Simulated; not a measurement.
Single-point calculation, with input and output: GaAs

GaAs (slab, 6 atoms in the cell), set up with DFT, PBE, all-electron LAPW, scalar-relativistic.

It belongs to a series of runs on one base structure; here: no images along the normal, LAPW.

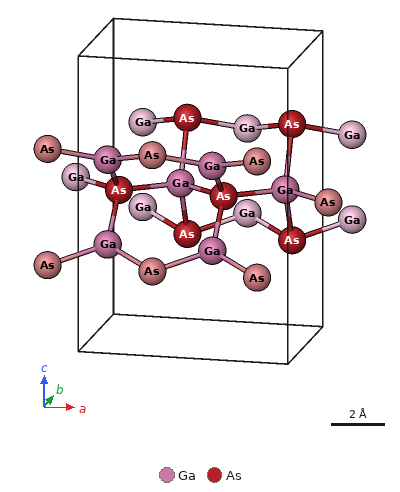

Figure 1. The structure (ball-and-stick view of the 2 × 1 repeat of the cell, with the vacuum cut short, seen slightly off an axis; neighbours outside the cell are drawn fainter).

### Input file
```yaml
crystal:
  lattice:
    - [4.062056102, 0.0, 0.0]
    - [0.0, 5.7446148306, 0.0]
    - [0.0, 0.0, 20.0621]
  atoms:
    - { symbol: Ga, position: [0.25, 0.0878577836, 0.4175662779] }
    - { symbol: As, position: [0.75, 0.8703475729, 0.3869845305] }
    - { symbol: Ga, position: [0.75, 0.6719764895, 0.5000005006] }
    - { symbol: As, position: [0.25, 0.4116062581, 0.4999994754] }
    - { symbol: Ga, position: [0.25, 0.0878612737, 0.5824335961] }
    - { symbol: As, position: [0.75, 0.8703506222, 0.6130156196] }
  periodic: [true, true, false]
kpoints:
  mp_grid: { grid: [8, 5, 1] }
scf:
  occupations: { method: fermi_dirac, width: 0.02 }
hamiltonian:
  xc: pbe
  pseudopotentials: { kind: all_electron, lapw: { basis_error: 0.001 } }
output:
  forces: true
  stress: true
  eigenvalues: true
```

Command:
```bash
dft run input.yaml --threads 2 --pin off --max-ram 4096MiB --backend cpu --events-out ev --progress --plain --runs-dir out
```

### Output
```
Warning: crystal.periodic: the lattice vector that does not repeat stood 0.000° off the slab's normal, 20.062 Å along it as the deck builds it. The run solves the slab on a vector along the normal, 32.869 Å long, with every atom where it was (on the deck's vector they left 15.53 Å outside them, and the widest stretch free of ions among them is 1.65 Å). A fractional position that the run reports is one of the run's cell, which starts as this one, and not of the deck's: it goes into a deck with that cell's vectors. The slab on that cell runs as it stands in a deck that lists each atom with its symbol and moment, types crystal.periodic and leaves out crystal.checkpoint, crystal.saddle_side, crystal.structure_sha256, crystal.space_group, crystal.setting, crystal.reduce_to_primitive, crystal.supercell, crystal.defects and each atom's wyckoff. Where those keys changed the vectors of the plane, lay the indices of each lattice_plane and lattice_line anew on these rows. Along the normal they count this vector already. An outside_sphere can name other atoms there (type this run's as sites). In the order of the run's atom list the slab is: crystal.lattice: [[4.062056102, 0.0, 0.0], [0.0, 5.7446148306, 0.0], [0.0, 0.0, 32.86931662526622]]; position: [0.25, 0.0878577836, 0.25486554890581753]; position: [0.75, 0.8703475729000001, 0.23619968853797757]; position: [0.75, 0.6719764895, 0.30518006070672343]; position: [0.25, 0.4116062581, 0.3051794349661535]; position: [0.25, 0.0878612737, 0.3554938845103893]; position: [0.75, 0.8703506222, 0.37415991339849003];
Warning: the atoms were moved onto the symmetric positions of the space group found under crystal.symmetry.tolerance 1.0e-5 (fractional; no operation is sought that the atoms, as they stand in a round, miss by more than twice it, and no atom is moved by as much as it), and the run uses the moved positions. Before a round's move an operation carried an atom to 2.10e-5 Å from where it should land, the largest such distance. Atom 3 (counting from 0) moved farthest, by 1.05e-5 Å; the longest move in fractions of the cell, of whichever atom, is 0.17 of the tolerance, in 1 round. To run the atoms as typed, lower crystal.symmetry.tolerance until the operations that they miss are no longer found, or set crystal.symmetry.detect: false (a key that needs symmetry detection or time reversal refuses this as the deck is read). The cell that the run holds for the slab and the positions used, fractions of it, in the order of the run's atom list, to be typed as slab_cell_height_set says: crystal.lattice: [[4.062056102, 0.0, 0.0], [0.0, 5.7446148306, 0.0], [0.0, 0.0, 32.86931662526622]]; position: [0.25, 0.08785952865, 0.25486558736863935]; position: [0.75, 0.8703490975500001, 0.236199642740669]; position: [0.75, 0.6719764895, 0.3051797551709252]; position: [0.25, 0.4116062581, 0.3051797551709252]; position: [0.25, 0.08785952865, 0.35549392297321114]; position: [0.75, 0.8703490975500001, 0.3741598676011815];
crystal.periodic: the lattice vector that does not repeat stood 0.000° off the slab's normal, 20.062 Å along it as the deck builds it. The run solves the slab on a vector along the normal, 32.869 Å long, with every atom where it was (on the deck's vector they left 15.53 Å outside them, and the widest stretch free of ions among them is 1.65 Å). A fractional position that the run reports is one of the run's cell, which starts as this one, and not of the deck's: it goes into a deck with that cell's vectors. The slab on that cell runs as it stands in a deck that lists each atom with its symbol and moment, types crystal.periodic and leaves out crystal.checkpoint, crystal.saddle_side, crystal.structure_sha256, crystal.space_group, crystal.setting, crystal.reduce_to_primitive, crystal.supercell, crystal.defects and each atom's wyckoff. Where those keys changed the vectors of the plane, lay the indices of each lattice_plane and lattice_line anew on these rows. Along the normal they count this vector already. An outside_sphere can name other atoms there (type this run's as sites). In the order of the run's atom list the slab is: crystal.lattice: [[4.062056102, 0.0, 0.0], [0.0, 5.7446148306, 0.0], [0.0, 0.0, 32.86931662526622]]; position: [0.25, 0.0878577836, 0.25486554890581753]; position: [0.75, 0.8703475729000001, 0.23619968853797757]; position: [0.75, 0.6719764895, 0.30518006070672343]; position: [0.25, 0.4116062581, 0.3051794349661535]; position: [0.25, 0.0878612737, 0.3554938845103893]; position: [0.75, 0.8703506222, 0.37415991339849003];
LAPW: plane waves up to 9.039 Å⁻¹, error target 1.0e-3 eV per atom; small_component_spin mean_spin; Ga in spheres of 1.241 Å, 21 of its electrons in bands, Dirac shells []; As in spheres of 1.221 Å, 23 of its electrons in bands, Dirac shells [] (how accurate: hamiltonian.pseudopotentials.lapw.basis_error, Limitations)
Engine: dft, x86_64-unknown-linux-gnu
Pseudopotentials: kind: all_electron
Pseudopotential: Ga, LAPW, valence charge 21, lapw/all_electron/scalar/gaussian/Ga, Koelling and Harmon's equation, gaussian nucleus
Pseudopotential: As, LAPW, valence charge 23, lapw/all_electron/scalar/gaussian/As, Koelling and Harmon's equation, gaussian nucleus
Functional definition: PBE
  parameter kappa = 0.804
  parameter beta = 0.06672455060314922
  exchange = pbe_x(kappa = kappa, mu = beta*pi^2/3)
  correlation = pbe_c(beta = beta)
Error: memory limit exceeded: the `scf loop` phase needs 5.38 GiB against the run's memory maximum of 4.00 GiB; largest carriers: full-potential basis 4.23 GiB, full-potential band sums 0.31 GiB, unmodelled-tail allowance 0.30 GiB, wavefunctions 0.19 GiB, density mixer 0.13 GiB; a smaller basis.ecutwfc or, where none is typed, a larger hamiltonian.pseudopotentials.lapw.basis_error lowers the `full-potential` rows, and so do fewer k-points and bands; a spill directory would not be enough: with 15 of 15 wavefunction blocks spilled the largest phase would still need 5.21 GiB
with nothing else changed it takes a maximum of at least 5.39 GiB, with nothing to spare, and 5.93 GiB leaves up to a tenth: --max-ram 5.93GiB where that set the maximum, else more of the term that did, and with no share typed, where 5.93 GiB is over 0.88 of the host's memory or its container's limit, a share of 0.88 or more that holds the maximum too (--max-ram-frac F), where one does; The budget is ten elevenths of this run's memory maximum, which was set by `override`, `--max-ram`. Only more of that lifts it, as far as the next of its terms, where there is one: `probe`, the memory found free on the host or within its container's limit (plus what this process already holds); `hard-limit-fraction`, `--max-ram-frac`'s share of the host's memory or its container's limit, at most the whole. Or run on fewer --threads (every phase holds memory for each worker), or reduce the deck (k-points, bands, cutoff, basis.xc_grid; a resume cannot: its deck is fixed); --dry-run prints the memory plan (there is none under scf.eigensolver.kind: dense, nor of a phonons: deck that is refused for the q-mesh of its integrals; under relax.cell it leaves out what runs after the relaxation; the manual's page Python interface lists what else it leaves out, under The engine at run.memory_plan())
```

### What the run reported

```json
{"quantity": "outcome", "value": "refused by the program"}
{"quantity": "hardware", "value": "2 threads of Intel Xeon @ 2.50GHz (Skylake/Cascade Lake), 32 GiB of memory available, shared host"}
```

The program refused the input: “memory limit exceeded: the `scf loop` phase needs 5.38 GiB against the run's memory maximum of 4.00 GiB; largest carriers: full-potential basis 4.23 GiB, full-potential band sums 0.31 GiB, unmodelled-tail allowance 0.30 GiB, wavefunctions 0.19 GiB, density mixer 0.13 GiB …”

Timing: the run behind this (6 atoms in its input) lasted 0.58 s of wall time on 2 threads of Intel Xeon Platinum 8259CL (Skylake/Cascade Lake). The machine was shared, and the program was a development build.
